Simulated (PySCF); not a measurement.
## Spin–spin coupling calculation, with input and output: C₅H₁₂O

The run: spin–spin coupling calculation of C₅H₁₂O, SMILES CCCCOC. Method and program: B3LYP/pcSseg-1 H:pcJ-1 indirect spin-spin coupling, non-relativistic, gas phase (PySCF 2.14.0).

The geometry comes from this level: PBE0-D3(BJ)/def2-SVP.

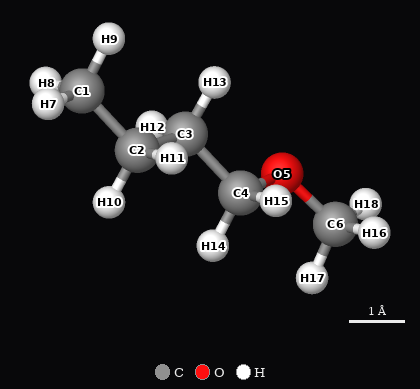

**Figure 1.** The structure (ball-and-stick view, seen at a tilt; atoms are numbered from 1 in the order of the input).

## The input
```
{"job": {"xc": "B3LYP", "basis": {"default": "pcSseg-1", "H": "pcJ-1"}, "nuclei": ["H", "F", "P", "Si", "B"], "kind": "j"}, "charge": 0, "multiplicity": 1}
C     -2.967633    -0.018851    -0.084460
C     -1.564484    -0.542209     0.176324
C     -0.484715     0.262618    -0.531273
C      0.912742    -0.252328    -0.268388
O      1.835383     0.542965    -0.951531
C      3.155724     0.154081    -0.753115
H     -3.729431    -0.617492     0.437837
H     -3.206471    -0.039700    -1.159484
H     -3.072787     1.023794     0.254366
H     -1.499940    -1.598502    -0.139621
H     -1.367034    -0.543343     1.263077
H     -0.658410     0.258793    -1.621078
H     -0.529811     1.319544    -0.217334
H      0.997067    -1.312745    -0.591314
H      1.123318    -0.242332     0.822991
H      3.445191     0.192493     0.317040
H      3.347142    -0.876400    -1.115033
H      3.803465     0.843549    -1.313043
```

The first line tells a small driver script what to run in PySCF; the rest is the geometry in Å.

Launch command:
```bash
OMP_NUM_THREADS=1 python <driver script> task.json out
```

## Log
```
coarse grid: 13960 points
cycle   1  E = -272.8109077113  dE =  3.783e-01  |g| = 6.591e-01  |ddm| = 3.009e+00
cycle   2  E = -272.7058974002  dE =  1.050e-01  |g| = 9.923e-01  |ddm| = 1.564e+00
cycle   3  E = -272.9008257239  dE = -1.949e-01  |g| = 1.041e-01  |ddm| = 1.060e+00
cycle   4  E = -272.9025279662  dE = -1.702e-03  |g| = 4.317e-02  |ddm| = 9.363e-02
cycle   5  E = -272.9029568811  dE = -4.289e-04  |g| = 6.049e-03  |ddm| = 3.680e-02
cycle   6  E = -272.9029640820  dE = -7.201e-06  |g| = 2.164e-03  |ddm| = 6.166e-03
final grid: 131712 points
cycle   7  E = -272.9635354312  dE = -4.620e-05  |g| = 7.229e-03  |ddm| = 2.289e-02
cycle   8  E = -272.9635256638  dE =  9.767e-06  |g| = 9.873e-03  |ddm| = 1.246e-02
cycle   9  E = -272.9635475532  dE = -2.189e-05  |g| = 9.245e-04  |ddm| = 7.407e-03
cycle  10  E = -272.9635477105  dE = -1.573e-07  |g| = 2.216e-04  |ddm| = 9.882e-04
cycle  11  E = -272.9635477196  dE = -9.011e-09  |g| = 5.478e-05  |ddm| = 1.947e-04
cycle  12  E = -272.9635477202  dE = -6.698e-10  |g| = 1.504e-05  |ddm| = 5.106e-05
```

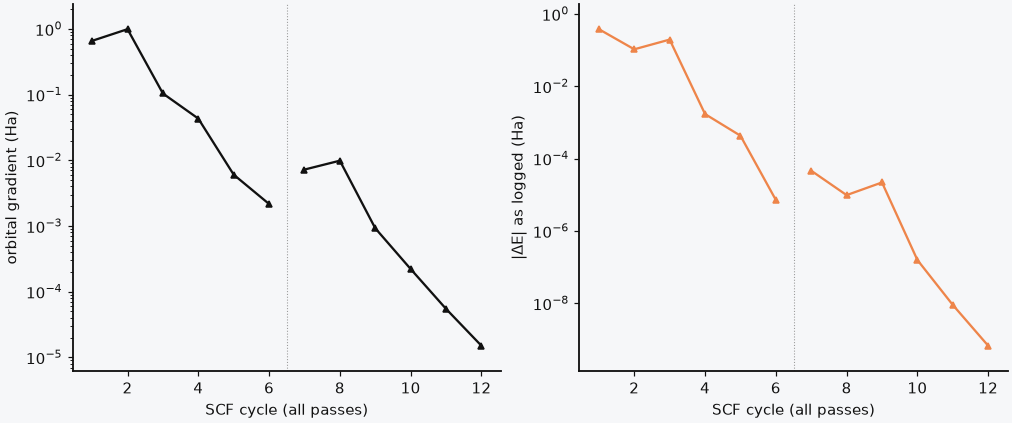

**Figure 2.** Convergence of the self-consistent field: orbital gradient and size of the energy change against the SCF cycle. The dotted line marks the change from a coarse to the final integration grid. The first 6 cycles use a coarse grid, the final grid takes over at cycle 7, and the field converges after 12 cycles in all.

```
converged SCF energy = -272.9635477202

Indirect spin-spin couplings (Hz)
  i      j    bonds     total        FC       PSO       DSO        SD
  6 H    7 H    2    -14.202   -14.044     2.451    -2.609         -
  6 H    8 H    2    -14.195   -14.037     2.452    -2.609         -
  6 H    9 H    3      3.784     3.916     0.372    -0.503         -
  6 H   10 H    3      3.785     3.917     0.371    -0.503         -
  6 H   11 H    4     -0.512    -0.287     1.227    -1.452         -
  6 H   12 H    4     -0.501    -0.275     1.227    -1.452         -
  6 H   13 H    5     -0.207    -0.108     0.657    -0.755         -
  6 H   14 H    5     -0.208    -0.109     0.654    -0.753         -
  7 H    8 H    2    -13.954   -13.819     2.361    -2.497         -
  7 H    9 H    3      4.292     4.427     0.436    -0.570         -
  7 H   10 H    3     16.274    16.696     2.401    -2.824         -
  7 H   11 H    4     -0.154    -0.323    -1.100     1.269         -
  7 H   12 H    4     -0.386    -0.271     0.352    -0.467         -
  8 H    9 H    3     16.252    16.675     2.402    -2.824         -
  8 H   10 H    3      4.293     4.428     0.435    -0.570         -
  8 H   11 H    4     -0.387    -0.270     0.361    -0.478         -
  8 H   12 H    4     -0.151    -0.321    -1.108     1.278         -
  9 H   10 H    2    -14.575   -14.565     1.874    -1.884         -
  9 H   11 H    3      4.245     4.324     0.278    -0.358         -
  9 H   12 H    3     15.065    15.457     2.321    -2.714         -
  9 H   14 H    4     -0.311    -0.247     0.215    -0.279         -
 10 H   11 H    3     15.062    15.455     2.321    -2.713         -
 10 H   12 H    3      4.165     4.246     0.285    -0.367         -
 10 H   13 H    4     -0.308    -0.246     0.206    -0.268         -
 11 H   12 H    2    -14.110   -14.163     1.722    -1.669         -
 11 H   13 H    3      5.113     5.168     0.175    -0.230         -
 11 H   14 H    3     13.420    13.839     2.277    -2.695         -
 11 H   17 H    5     -0.242    -0.081     0.735    -0.895         -
 12 H   13 H    3     13.395    13.813     2.278    -2.696         -
 12 H   14 H    3      5.126     5.179     0.166    -0.219         -
 12 H   17 H    5     -0.240    -0.081     0.718    -0.877         -
 13 H   14 H    2     -9.344    -9.329     1.516    -1.532         -
 13 H   15 H    4      0.687     0.841     0.534    -0.688         -
 13 H   16 H    4      0.421     0.238    -1.245     1.428         -
 13 H   17 H    4     -0.825    -0.487     1.521    -1.860         -
 14 H   15 H    4      0.405     0.204    -1.317     1.518         -
 14 H   16 H    4      0.685     0.840     0.542    -0.697         -
 14 H   17 H    4     -0.772    -0.435     1.502    -1.839         -
 15 H   16 H    2     -9.364    -9.176     2.100    -2.288         -
 15 H   17 H    2    -12.333   -12.081     2.230    -2.482         -
 16 H   17 H    2    -12.308   -12.057     2.232    -2.483         -
```

## Key numbers

| quantity | value |
| --- | --- |
| outcome | converged |
| total energy | −272.963548 hartree |
| HOMO | −7.06 eV |
| LUMO | 1.18 eV |
| dipole moment | 1.15 D |
| hardware | 1 CPU thread, shared host |
| wall time | 90 s |
| peak memory | 0.96 GiB |

Hardware used: one thread of Arm Neoverse V1. The machine was shared with other jobs.
